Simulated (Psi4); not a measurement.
Geometry relaxation, with input and output: SF$_{2}$ (part 1 of 3)

System: SF$_{2}$ (sulfur difluoride), SMILES FSF.
Method: CAM-B3LYP/def2-SVP, RKS (Psi4 1.11).

The geometry comes from this level: GFN2-xTB.

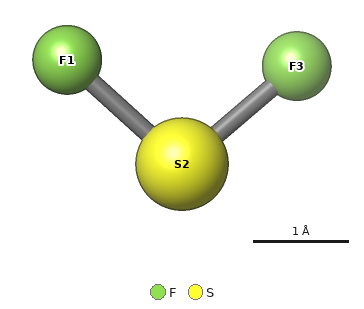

*The starting structure (ball-and-stick view, seen at a tilt; atoms are numbered from 1 in the order of the input).*

Summary:

```tsv
quantity	value
outcome	converged
total energy	−597.486733 hartree
basis functions	46
HOMO	−8.58 eV
LUMO	−0.07 eV
dipole moment	1.49 D
hardware	1 thread of Intel Xeon (Granite Rapids), 176 GiB of memory available, shared host
wall time	5.7 s
peak memory	0.32 GiB
```

The input (run.py):
```python
import psi4

psi4.set_memory(1600000000)
psi4.set_num_threads(1)
psi4.core.set_output_file('output.dat', False)

geom = psi4.geometry("""
F      0.454740     1.131520     0.375070
S     -0.626960     0.131720    -0.328340
F      0.172220    -1.263230    -0.046730
""")

psi4.set_options({
    'basis': 'def2-SVP',
    'geom_maxiter': 60,
})

e_tot, wfn = psi4.optimize('cam-b3lyp', return_wfn=True)
print(f'total energy {e_tot:.8f} hartree = {e_tot * 27.211386:.5f} eV')
print(geom.to_string(dtype='xyz', units='Angstrom'))
```

Command:
```bash
python run.py
```

Log:
```
gradient() will perform analytic gradient computation.

   => Loading Basis Set <=

    Name: DEF2-SVP
    Role: ORBITAL
    Keyword: BASIS

         ---------------------------------------------------------
                                   SCF
                              RKS Reference
                        1 Threads,   1525 MiB Core
         ---------------------------------------------------------

  ==> Geometry <==

    Molecular point group: cs
    Full point group: Cs

    Geometry (in Angstrom), charge = 0, multiplicity = 1:

       Center              X                  Y                   Z               Mass
    ------------   -----------------  -----------------  -----------------  -----------------
         F            0.710168423972     1.112385517047     0.000000000000    18.998403162730
         S           -0.576409069980     0.107806545459     0.000000000000    31.972071174400
         F            0.259860038585    -1.293811214509     0.000000000000    18.998403162730

  Running in cs symmetry.

  Rotational constants: A =      0.83267  B =      0.29614  C =      0.21845 [cm^-1]
  Rotational constants: A =  24962.88389  B =   8878.05183  C =   6548.92580 [MHz]
  Nuclear repulsion =  110.880898127985262

  Charge       = 0
  Multiplicity = 1
  Electrons    = 34
  Nalpha       = 17
  Nbeta        = 17

  ==> Algorithm <==

  SCF Algorithm Type is DF.
  DIIS enabled.
  MOM disabled.
  Fractional occupation disabled.
  Guess Type is SAD.
  Energy threshold   = 1.00e-08
  Density threshold  = 1.00e-08
  Integral threshold = 1.00e-12

  ==> Primary Basis <==

  Basis Set: DEF2-SVP
    Blend: DEF2-SVP
    Number of shells: 20
    Number of basis functions: 46
    Number of Cartesian functions: 49
    Spherical Harmonics?: true
    Max angular momentum: 2

  ==> DFT Potential <==

   => LibXC <=

    Version 7.1.2

   => Composite Functional: CAM-B3LYP <=

    CAM-B3LYP Hyb-GGA Exchange-Correlation Functional

    Deriv               =              1
    GGA                 =           TRUE
    Meta                =          FALSE

    Exchange Hybrid     =           TRUE
    MP2 Hybrid          =          FALSE

   => Exchange Functionals <=

    0.3500         Becke 88 [omega = 0.3300]
    0.4600   Short-range recipe for B88 functional - erf [omega = 0.3300]

   => Exact (HF) Exchange <=

    0.4600            HF,LR [omega = 0.3300]
    0.1900               HF

   => Correlation Functionals <=

    0.1900   Vosko, Wilk & Nusair (VWN5)
    0.8100   Lee, Yang & Parr

   => LibXC Density Thresholds  <==

    XC_HYB_GGA_XC_CAM_B3LYP:  1.00E-14

   => Molecular Quadrature <=

    Radial Scheme          =       TREUTLER
    Pruning Scheme         =           NONE
    Nuclear Scheme         =       TREUTLER

    Blocking Scheme        =         OCTREE
    BS radius alpha        =              1
    Pruning alpha          =              1
    Radial Points          =             75
    Spherical Points       =            302
    Total Points           =          64237
    Total Blocks           =            543
    Max Points             =            256
    Max Functions          =             45
    Weights Tolerance      =       1.00E-15

   => Loading Basis Set <=

    Name: (DEF2-SVP AUX)
    Role: JKFIT
    Keyword: DF_BASIS_SCF

  ==> Integral Setup <==

  DFHelper Memory: AOs need 0.014 GiB; user supplied 1.044 GiB.
  SCF_SUBTYPE=INCORE selected. In-core MEM_DF algorithm will be used.
  Using in-core AOs.

  ==> MemDFJK: Density-Fitted J/K Matrices <==

    J tasked:                   Yes
    K tasked:                   Yes
    wK tasked:                  Yes
    Omega:                3.300E-01
    Memory [MiB]:              1068
    Algorithm:                 Core
    Schwarz Cutoff:           1E-12
    Mask sparsity (%):       0.2836
    Fitting Condition:        1E-10

   => Auxiliary Basis Set <=

  Basis Set: (DEF2-SVP AUX)
    Blend: DEF2-UNIVERSAL-JKFIT
    Number of shells: 88
    Number of basis functions: 282
    Number of Cartesian functions: 341
    Spherical Harmonics?: true
    Max angular momentum: 4

  Cached 100.0% of DFT collocation blocks in 0.074 [GiB].

  Minimum eigenvalue in the overlap matrix is 3.6022264913E-02.
  Reciprocal condition number of the overlap matrix is 1.1916019449E-02.
    Using symmetric orthogonalization.

  ==> Pre-Iterations <==

  SCF Guess: Superposition of Atomic Densities via on-the-fly atomic UHF (no occupation information).

   -------------------------
    Irrep   Nso     Nmo
   -------------------------
     A'        33      33
     A"        13      13
   -------------------------
    Total      46      46
   -------------------------

  ==> Iterations <==

                           Total Energy        Delta E     RMS |[F,P]|

   @DF-RKS iter SAD:  -597.15229702184217   -5.97152e+02   0.00000e+00
   @DF-RKS iter   1:  -597.43523702621826   -2.82940e-01   1.08946e-02 DIIS/ADIIS
   @DF-RKS iter   2:  -597.41518962406087    2.00474e-02   1.32310e-02 DIIS/ADIIS
   @DF-RKS iter   3:  -597.48549454564375   -7.03049e-02   1.10715e-03 DIIS/ADIIS
   @DF-RKS iter   4:  -597.48602815149309   -5.33606e-04   1.07599e-04 DIIS/ADIIS
   @DF-RKS iter   5:  -597.48603580596898   -7.65448e-06   2.79200e-05 DIIS
   @DF-RKS iter   6:  -597.48603625794817   -4.51979e-07   4.18918e-06 DIIS
   @DF-RKS iter   7:  -597.48603627131843   -1.33703e-08   1.31363e-06 DIIS
   @DF-RKS iter   8:  -597.48603627210571   -7.87281e-10   9.58664e-07 DIIS
   @DF-RKS iter   9:  -597.48603627253760   -4.31896e-10   1.13568e-07 DIIS
   @DF-RKS iter  10:  -597.48603627255534   -1.77351e-11   1.41595e-08 DIIS
   @DF-RKS iter  11:  -597.48603627255579   -4.54747e-13   2.34734e-09 DIIS
  Energy and wave function converged.

  ==> Post-Iterations <==

   Electrons on quadrature grid:
      Ntotal   =   33.9999459274 ; deviation = -5.407e-05

    Orbital Energies [Eh]
    ---------------------

    Doubly Occupied:

       1Ap   -89.059663     2Ap   -24.791947     3Ap   -24.791861
       4Ap    -8.144613     5Ap    -6.118732     6Ap    -6.114129
       1App   -6.098330     7Ap    -1.308531     8Ap    -1.265240
       9Ap    -0.809604    10Ap    -0.616459    11Ap    -0.581741
       2App   -0.563631     3App   -0.515008    12Ap    -0.499241
      13Ap    -0.489323     4App   -0.320545

    Virtual:

      14Ap    -0.015968    15Ap     0.030142    16Ap     0.352392
      17Ap     0.615984    18Ap     0.642927     5App    0.646499
       6App    0.659671    19Ap     0.689957     7App    0.736404
      20Ap     0.823601    21Ap     0.932263    22Ap     1.203216
      23Ap     1.229800     8App    1.260403    24Ap     1.274199
       9App    1.295456    25Ap     1.345334    26Ap     1.671737
      27Ap     1.778602    28Ap     3.089103    10App    3.113763
      11App    3.116111    29Ap     3.118654    30Ap     3.119776
      12App    3.146193    13App    3.168504    31Ap     3.225662
      32Ap     3.386369    33Ap     3.538851

    Final Occupation by Irrep:
             Ap   App
    DOCC [    13,    4 ]
    NA   [    13,    4 ]
    NB   [    13,    4 ]

  @DF-RKS Final Energy:  -597.48603627255579

   => Energetics <=

    Nuclear Repulsion Energy =            110.8808981279852617
    One-Electron Energy =               -1048.2243127573231050
    Two-Electron Energy =                 375.0915591601944357
    DFT Exchange-Correlation Energy =     -35.2341808034122934
    Empirical Dispersion Energy =           0.0000000000000000
    VV10 Nonlocal Energy =                  0.0000000000000000
    Total Energy =                       -597.4860362725557934

Computation Completed

Properties will be evaluated at   0.000000,   0.000000,   0.000000 [a0]

Properties computed using the SCF density matrix

 Multipole Moments:

 ------------------------------------------------------------------------------------
     Multipole            Electronic (a.u.)      Nuclear  (a.u.)        Total (a.u.)
 ------------------------------------------------------------------------------------

 L = 1.  Multiply by 2.5417464519 to convert [e a0] to [Debye]
 Dipole X            :          0.2855188           -0.9302913           -0.6447725
 Dipole Y            :         -0.0536304            0.1739936            0.1203632
 Dipole Z            :          0.0000000            0.0000000            0.0000000
 Magnitude           :                                                    0.6559107

 ------------------------------------------------------------------------------------

	total time  =          2 seconds =       0.03 minutes

         ------------------------------------------------------------
                                   SCF GRAD
         ------------------------------------------------------------

  ==> Geometry <==

    Molecular point group: cs
    Full point group: Cs

    Geometry (in Angstrom), charge = 0, multiplicity = 1:

       Center              X                  Y                   Z               Mass
    ------------   -----------------  -----------------  -----------------  -----------------
         F            0.710168423972     1.112385517047     0.000000000000    18.998403162730
         S           -0.576409069980     0.107806545459     0.000000000000    31.972071174400
         F            0.259860038585    -1.293811214509     0.000000000000    18.998403162730

  Nuclear repulsion =  110.880898127985262

  ==> Basis Set <==

  Basis Set: DEF2-SVP
    Blend: DEF2-SVP
    Number of shells: 20
    Number of basis functions: 46
    Number of Cartesian functions: 49
    Spherical Harmonics?: true
    Max angular momentum: 2

  ==> DFJKGrad: Density-Fitted SCF Gradients <==

    Gradient:                    1
    J tasked:                  Yes
    K tasked:                  Yes
    wK tasked:                 Yes
    Omega:               3.300E-01
    Integrals threads:           1
    Memory [MiB]:             1144
    Schwarz Cutoff:          1E-12
    Fitting Condition:       1E-10

   => Auxiliary Basis Set <=

  Basis Set: (DEF2-SVP AUX)
    Blend: DEF2-UNIVERSAL-JKFIT
    Number of shells: 88
    Number of basis functions: 282
    Number of Cartesian functions: 341
    Spherical Harmonics?: true
    Max angular momentum: 4

   => Molecular Quadrature <=

    Radial Scheme          =       TREUTLER
    Pruning Scheme         =           NONE
    Nuclear Scheme         =       TREUTLER

    Blocking Scheme        =         OCTREE
    BS radius alpha        =              1
    Pruning alpha          =              1
    Radial Points          =             75
    Spherical Points       =            302
    Total Points           =          64237
    Total Blocks           =            543
    Max Points             =            256
    Max Functions          =             45
    Weights Tolerance      =       1.00E-15

  -Total Gradient:
     Atom            X                  Y                   Z
    ------   -----------------  -----------------  -----------------
       1        0.012010308033     0.005949528699     0.000000000000
       2       -0.021309985275     0.003916610905     0.000000000000
       3        0.008999263332    -0.009809654405     0.000000000000

	total time  =          0 seconds =       0.00 minutes

    			-----------------------------------------

    			 OPTKING 3.0: for geometry optimizations

    			        with contributions from

    			-----------------------------------------

	                            ===> Fragment 1 <==

	 Z (Atomic Numbers)          Masses                          Geom
	       9.000000            18.998403          1.34202382  2.10210397  0.00000000
	      16.000000            31.972071         -1.08925528  0.20372485  0.00000000
	       9.000000            18.998403          0.49106430 -2.44494885  0.00000000

	 - Coordinate -           - BOHR/RAD -       - ANG/DEG -
	 R(1,2)           =         3.084633           1.632318
	 R(2,3)           =         3.084296           1.632139
	 B(1,2,3)         =         1.695780          97.161021

	        --- Internal Coordinate Step in ANG or DEG, aJ/ANG or AJ/DEG ---
	-------------------------------------------------------------------------------
	           Coordinate      Previous         Force          Change          New
	           ----------      --------        ------          ------        ------
	               R(1,2)       1.63232       -0.10871       -0.01533       1.61699
	               R(2,3)       1.63214       -0.10795       -0.01521       1.61693
	             B(1,2,3)      97.16102        0.00065        1.95590      99.11692
	-------------------------------------------------------------------------------

	                                 ==> Convergence Check <==

	Measures of convergence in internal coordinates in au.

	Criteria marked as inactive (o), active & met (*), and active & unmet ( ).

	----------------------------------------------------------------------------------------------~
	   Step    Total Energy     Delta E     Max Force     RMS Force      Max Disp      RMS Disp   ~
	----------------------------------------------------------------------------------------------~
	  Convergence Criteria     1.00e-06 *    3.00e-04 *             o    1.20e-03 *             o~
	----------------------------------------------------------------------------------------------~
	     1    -597.48603627   -5.97e+02      1.32e-02      1.18e-02 o    3.41e-02      3.07e-02 o  ~
	----------------------------------------------------------------------------------------------

Next Geometry in Ang
	Fragment 1 (Ang)

	    F   0.7012247758   1.1207822372   0.0000000000
	    S  -0.5561175839   0.1040522329   0.0000000000
	    F   0.2485122007  -1.2984536221   0.0000000000

    Structure for next step:
    Molecular point group: cs
    Full point group: Cs

    Geometry (in Angstrom), charge = 0, multiplicity = 1:

    F            0.697462317268     1.121478363928     0.000000000000
    S           -0.559880042510     0.104748359615     0.000000000000
    F            0.244749742079    -1.297757495407     0.000000000000

gradient() will perform analytic gradient computation.

  ==> Geometry <==

    Molecular point group: cs
    Full point group: Cs

    Geometry (in Angstrom), charge = 0, multiplicity = 1:

       Center              X                  Y                   Z               Mass
    ------------   -----------------  -----------------  -----------------  -----------------
         F            0.697462317268     1.121478363928     0.000000000000    18.998403162730
         S           -0.559880042510     0.104748359615     0.000000000000    31.972071174400
         F            0.244749742079    -1.297757495407     0.000000000000    18.998403162730

  Running in cs symmetry.

  Rotational constants: A =      0.88254  B =      0.29296  C =      0.21995 [cm^-1]
  Rotational constants: A =  26458.00302  B =   8782.65573  C =   6593.84757 [MHz]
  Nuclear repulsion =  111.668401849493620

  Charge       = 0
  Multiplicity = 1
  Electrons    = 34
  Nalpha       = 17
  Nbeta        = 17

  ==> Algorithm <==

  SCF Algorithm Type is DF.
  DIIS enabled.
  MOM disabled.
  Fractional occupation disabled.
  Guess Type is READ.
  Energy threshold   = 1.00e-08
  Density threshold  = 1.00e-08
  Integral threshold = 1.00e-12

   => Molecular Quadrature <=

    Radial Scheme          =       TREUTLER
    Pruning Scheme         =           NONE
    Nuclear Scheme         =       TREUTLER

    Blocking Scheme        =         OCTREE
    BS radius alpha        =              1
    Pruning alpha          =              1
    Radial Points          =             75
    Spherical Points       =            302
    Total Points           =          64218
    Total Blocks           =            546
    Max Points             =            254
    Max Functions          =             45
    Weights Tolerance      =       1.00E-15

   => Loading Basis Set <=

    Name: DEF2-SVP
    Role: ORBITAL
    Keyword: BASIS

  Reading orbitals from file s0/output.default.2409748.180.npy, no projection.

   => Auxiliary Basis Set <=

  Basis Set: (DEF2-SVP AUX)
    Blend: DEF2-UNIVERSAL-JKFIT
    Number of shells: 88
    Number of basis functions: 282
    Number of Cartesian functions: 341
    Spherical Harmonics?: true
    Max angular momentum: 4

  Cached 100.0% of DFT collocation blocks in 0.074 [GiB].

  Minimum eigenvalue in the overlap matrix is 3.5774278888E-02.
  Reciprocal condition number of the overlap matrix is 1.1787064506E-02.
    Using symmetric orthogonalization.

  ==> Pre-Iterations <==

  SCF Guess: Orbitals guess was supplied from a previous computation.
```
